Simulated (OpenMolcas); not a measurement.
Single-point calculation, with input and output: GeO

System: GeO.
Method: HF/ANO-R1, RHF, sfX2C (OpenMolcas 26.06).

The geometry comes from this level: PBE0-D4/def2-TZVP.

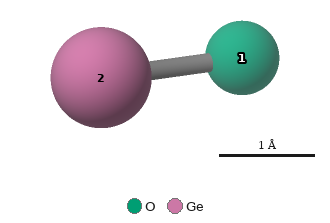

Figure 1. The input geometry (ball-and-stick view, seen at a tilt; atoms are numbered from 1 in the order of the input). Sticks mark near contacts.

The input:
```
* GeO Hartree-Fock
&GATEWAY
XBAS
O.ANO-R1
Ge.ANO-R1
End of Basis
ZMAT
O1
Ge2 1 1.62257
End of ZMAT
RICD
Finite
RX2C
&SEWARD
&SCF
PrOrbitals = 1 1
```

Hardware: 1 thread of Arm Neoverse V1, 24 GiB of memory available, shared host.

Command:
```bash
export MOLCAS_MEM=1860
pymolcas step1.inp > step1.log
```

Log:
```
--- Start Module: gateway ---

                                              &GATEWAY

                       available to each process: 1.9 GB of memory, 1 thread

++    Symmetry information:
      ---------------------

                    Character Table for C1

                             E
                    a        1  x, y, xy, Rz, z, xz, Ry, yz, Rx, I
--

++    Basis set information:
      ----------------------

      Basis set label: O.ANO-R...3S2P1D.

      Electronic valence basis set:
      ------------------
      Associated Effective Charge   8.000000 au
      Associated Actual Charge      8.000000 au
      Nuclear Model: Finite nucleus - Gaussian distribution
        Gaussian exponent, Xi/bohr**(-2):  5.86314E+08

      Shell  nPrim  nBasis  Cartesian Spherical Contaminant
         s      13       3        X
         p       8       2        X
         d       4       1                 X

      Basis set label: GE.ANO-R...5S4P3D1F.

      Electronic valence basis set:
      ------------------
      Associated Effective Charge  32.000000 au
      Associated Actual Charge     32.000000 au
      Nuclear Model: Finite nucleus - Gaussian distribution
        Gaussian exponent, Xi/bohr**(-2):  2.52356E+08

      Shell  nPrim  nBasis  Cartesian Spherical Contaminant
         s      20       5        X
         p      15       4        X
         d       9       3                 X
         f       6       1                 X
--

++    Molecular structure info:
      -------------------------

                    ************************************************
                    **** Cartesian Coordinates / bohr, angstrom ****
                    ************************************************

     Center  Label                x              y              z                     x              y              z
        1      O1               0.000000       0.000000       0.000000              0.000000       0.000000       0.000000
        2      GE2              0.000000       0.000000       3.066213              0.000000       0.000000       1.622570
--

            Nuclear Potential Energy             83.49061421 au

--- Stop Module: gateway /rc=_RC_ALL_IS_WELL_ ---
--- Module gateway spent 2 seconds ---

--- Start Module: seward ---

                                              &SEWARD

                       available to each process: 1.9 GB of memory, 1 thread

               SEWARD will generate:
                  Multipole Moment integrals up to order  2
                  Kinetic Energy integrals
                  Nuclear Attraction integrals (finite nuclei - Gaussian type)
                  One-Electron Hamiltonian integrals
                  Velocity integrals
                  Relativistic X2C integrals
                  Orbital angular momentum around (  0.0000   0.0000   2.5208 )
                  Velocity quadrupole around (  0.0000   0.0000   2.5208 )
                  RI decomposed two-electron repulsion integrals stored Cholesky style
                   - acCD auxiliary basis
                   - CD Threshold:   1.00E-04

                   Integrals are discarded if absolute value <: 1.00E-14
                   Integral cutoff threshold is set to       <: 1.00E-16

            Nuclear Potential Energy             83.49061421 au

      Basis set specifications :
      Symmetry species         a
      Basis functions           53

--- Stop Module: seward /rc=_RC_ALL_IS_WELL_ ---
--- Module seward spent 1 second ---

--- Start Module: scf ---

                                                &SCF

                       available to each process: 1.9 GB of memory, 1 thread

++    Input section:
      --------------

      Header of the integral files:

      Cartesian coordinates in angstrom:
      -----------------------------------------------------
      No.  Label        X            Y            Z
      -----------------------------------------------------
       1   O1         0.00000000   0.00000000   0.00000000
       2   GE2        0.00000000   0.00000000   1.62257000
      -----------------------------------------------------
      Nuclear repulsion energy =   83.49061421
--

++    Orbital specifications:
      -----------------------

      Symmetry species               1
                                     a
      Frozen orbitals                0
      Occupied orbitals             20
      Secondary orbitals            33
      Deleted orbitals               0
      Total number of orbitals      53
      Number of basis functions     53
--

      Molecular charge                           0.000

++    Optimization specifications:
      ----------------------------

      SCF Algorithm: LK-RI/DF
      LK screening threshold:                     4.50E-02
      Local-Exchange (LK) algorithm.
       - the density matrix is decomposed
      The actual AO density is used
      Number of density matrices in core                 5
      Maximum number of NDDO SCF iterations            400
      Maximum number of HF SCF iterations              400
      Threshold for SCF energy change             1.00E-09
      Threshold for density matrix                1.00E-04
      Threshold for Fock matrix                   1.50E-04
      Threshold for linear dependence             1.00E-09
      Threshold at which DIIS is turned on        1.50E-01
      Maximum depth in the DIIS procedure                5
      Maximum depth in the BFGS Hessian update          30
      Threshold at which QNR/C2DIIS is turned on  7.50E-02
      Threshold for Norm(delta) (QNR/C2DIIS)      1.00E-03
      All orbitals punched on: SCFORB
--

      Input vectors read from INPORB
      Orbital file label: *Guess orbitals

++ Convergence information
                                   SCF        iterations: Energy and convergence statistics

Iter     Tot. SCF        One-elec.       Two-elec.     Energy      Max Dij or  Max Fij      DNorm      TNorm      AccCon     Time
         Energy          Energy          Energy        Change      Delta Norm                                                in Sec.

 The total and one-electron energies are shifted by a value of      2000. a.u.

   1  -171.796793438 -1193.267862928   937.980455279   0.00E+00    6.44E-01*   1.52E-01*    9.02E+00   2.87E+02   None         0.
   2  -171.664497562 -1192.211681794   937.056570021   1.32E-01*   9.29E-02*   1.01E-01*    8.93E+00   2.87E+02   EDIIS        0.
   3  -172.075844475 -1193.367803961   937.801345276  -4.11E-01*   2.15E-02*   1.65E-02*    8.91E+00   2.87E+02   c2DIIS       0.
   4  -172.078177226 -1193.395644516   937.826853080  -2.33E-03*   8.31E-03*   4.02E-03*    8.90E+00   2.87E+02   QNRc2DIIS    0.
   5  -172.078350989 -1193.302876795   937.733911595  -1.74E-04*   4.84E-03*   1.27E-03*    8.90E+00   2.87E+02   QNRc2DIIS    0.
   6  -172.078377348 -1193.355520476   937.786528918  -2.64E-05*   1.67E-03*   6.04E-04*    8.90E+00   2.87E+02   QNRc2DIIS    0.
   7  -172.078379792 -1193.311251902   937.742257899  -2.44E-06*   6.00E-04    4.22E-04*    8.90E+00   2.87E+02   QNRc2DIIS    0.
   8  -172.078380775 -1193.322540912   937.753545926  -9.83E-07*   2.61E-04    1.40E-04     8.90E+00   2.87E+02   QNRc2DIIS    0.
   9  -172.078380826 -1193.335437121   937.766442085  -5.05E-08*   8.52E-05    1.10E-04     8.90E+00   2.87E+02   QNRc2DIIS    0.
  10  -172.078380867 -1193.330027312   937.761032235  -4.09E-08*   1.55E-05    5.36E-06     8.90E+00   2.87E+02   QNRc2DIIS    0.
  11  -172.078380867 -1193.329853482   937.760858404  -4.42E-10    2.17E-06    9.53E-07     8.90E+00   2.87E+02   QNRc2DIIS    0.

       Convergence after  11 Iterations
--

 *****************************************************************************************************************************
 *                                             SCF/KS-DFT Program, Final results                                             *
 *                                                       Final Results                                                       *
 *****************************************************************************************************************************

::    Total SCF energy                              -2172.0783808671
      One-electron energy                           -3193.3298534817
      Two-electron energy                             937.7608584042
      Nuclear repulsion energy                         83.4906142103
      Kinetic energy (interpolated)                  2295.8254728903
      Virial theorem                                    0.9460990857
      Total spin, S(S+1)                                0.0000000000
      Total spin, S                                     0.0000000000
      Max non-diagonal density matrix element           0.0000026150
      Max non-diagonal Fock matrix element              0.0000002503

      All orbitals with orbital energies smaller than  E(LUMO)+0.5 are printed

++    Molecular orbitals:
      -------------------

      Title: SCF orbitals

      Molecular orbitals for symmetry species 1: a

          Orbital            1         2         3         4         5         6         7         8         9        10
          Energy         -410.8583  -53.4521  -46.5436  -46.5436  -46.5414  -20.5415   -7.4285   -5.2360   -5.2360   -5.2301
          Occ. No.          2.0000    2.0000    2.0000    2.0000    2.0000    2.0000    2.0000    2.0000    2.0000    2.0000

          Orbital           11        12        13        14        15        16        17        18        19        20
          Energy           -1.6330   -1.6301   -1.6301   -1.6235   -1.6235   -1.2253   -0.6172   -0.4429   -0.4429   -0.4246
          Occ. No.          2.0000    2.0000    2.0000    2.0000    2.0000    2.0000    2.0000    2.0000    2.0000    2.0000

          Orbital           21        22        23        24        25        26        27
          Energy            0.0446    0.0446    0.0752    0.1881    0.3754    0.5239    0.5239
          Occ. No.          0.0000    0.0000    0.0000    0.0000    0.0000    0.0000    0.0000

--

++    Molecular charges:
      ------------------

      Mulliken charges per centre and basis function type
      ---------------------------------------------------

                O1      GE2
      1s       2.0000  2.0000
      2s       1.8054  2.0000
      2px      1.5539  2.0000
      2pz      1.5731  2.0000
      2py      1.5539  2.0000
      3s       0.0656  2.0000
      3px      0.0527  2.0000
      3pz      0.0201  1.9997
      3py      0.0527  2.0000
      4s       0.0000  1.7054
      3d2+     0.0000  2.0000
      3d1+     0.0060  1.9993
      3d0      0.0063  1.9943
      3d1-     0.0060  1.9993
      3d2-     0.0000  2.0000
      4px      0.0000  0.3281
      4pz      0.0000  0.7219
      4py      0.0000  0.3281
      5s       0.0000  0.0171
      4d2+     0.0000  0.0000
      4d1+     0.0000  0.0337
      4d0      0.0000  0.0313
      4d1-     0.0000  0.0337
      4d2-     0.0000  0.0000
      5px      0.0000 -0.0015
      5pz      0.0000  0.0383
      5py      0.0000 -0.0015
      4f3+     0.0000  0.0000
      4f2+     0.0000  0.0000
      4f1+     0.0000  0.0004
      4f0      0.0000  0.0007
      4f1-     0.0000  0.0004
      4f2-     0.0000  0.0000
      4f3-     0.0000  0.0000
      5d2+     0.0000  0.0000
      5d1+     0.0000  0.0274
      5d0      0.0000  0.0207
      5d1-     0.0000  0.0274
      5d2-     0.0000  0.0000
      Total    8.6956 31.3044

      N-E     -0.6956  0.6956

      Total electronic charge=   40.000000

      Total            charge=   -0.000000
--

++    Static properties:
      ------------------

      LoProp Charges per center

                   O1       GE2
      Nuclear      8.0000  32.0000
      Electronic  -8.6423 -31.3577

      Total       -0.6423   0.6423
--

++    Natural Bond Order analysis
      ---------------------------
      Based on LoProp computed density
      -------------------------------------------------------------------------------------
      Atom A       Atom B       Bond Order
        O1           GE2            0.738
      -------------------------------------------------------------------------------------
      NBO located      1.476 electrons involved in    1 bonds.
      NBO located      0.988 non-bonded electrons on atom O1
      NBO located      0.947 non-bonded electrons on atom O1
      NBO located      0.947 non-bonded electrons on atom O1
      NBO located      1.014 non-bonded electrons on atom GE2
      NBO located      0.997 non-bonded electrons on atom GE2
      NBO located      1.001 non-bonded electrons on atom GE2
      NBO located      0.999 non-bonded electrons on atom GE2
      NBO located      1.000 non-bonded electrons on atom GE2
      NBO located      1.000 non-bonded electrons on atom GE2
      NBO located      1.000 non-bonded electrons on atom GE2
      NBO located      1.000 non-bonded electrons on atom GE2
      NBO located      1.000 non-bonded electrons on atom GE2
      NBO located      1.000 non-bonded electrons on atom GE2
      NBO located      1.000 non-bonded electrons on atom GE2
      NBO located      1.000 non-bonded electrons on atom GE2
      NBO located      1.000 non-bonded electrons on atom GE2
      NBO located      1.000 non-bonded electrons on atom GE2
      The remaining    2.271 electrons are to be considered as diffuse
--

++    Molecular properties:
      ---------------------

      Charge (e):
                      =   -0.0000
      Dipole Moment (debye):
      Origin of the operator (angstrom)=    0.0000    0.0000    1.3339
                   X= -1.7099E-14               Y=  1.4440E-13               Z=  4.1950E+00           Total=  4.1950E+00
      Quadrupole Moment (debye*angstrom):
      Origin of the operator (angstrom)=    0.0000    0.0000    1.3339
                  XX= -2.0025E+01              XY= -1.8152E-13              XZ=  3.3931E-13              YY= -2.0025E+01
                  YZ=  2.3475E-13              ZZ= -2.8462E+01
      In traceless form (debye*angstrom)
                  XX=  4.2183E+00              XY= -2.7227E-13              XZ=  5.0896E-13              YY=  4.2183E+00
                  YZ=  3.5212E-13              ZZ= -8.4365E+00
--

--- Stop Module: scf /rc=_RC_ALL_IS_WELL_ ---

.##################.
.# Happy landing! #.
.##################.

    Timing: Wall=5.19 User=4.49 System=0.69
```

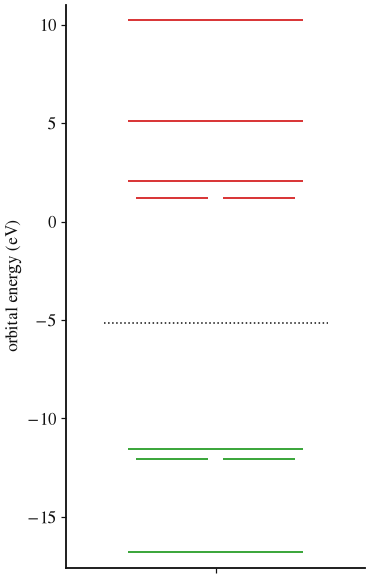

Figure 2. Orbital energies near the frontier; the dotted line parts filled from empty levels, and levels within 0.02 eV of each other stand side by side. Highest filled −11.56 eV, lowest empty 1.21 eV, 12.77 eV apart.

Summary:

| quantity | value |
| --- | --- |
| outcome | converged |
| total energy | −2172.078381 hartree |
| basis functions | 53 |
| HOMO | −11.56 eV |
| LUMO | 1.21 eV |
| dipole moment | 4.20 debye |
| wall time | 5.7 s |
| peak memory | 0.15 GiB |
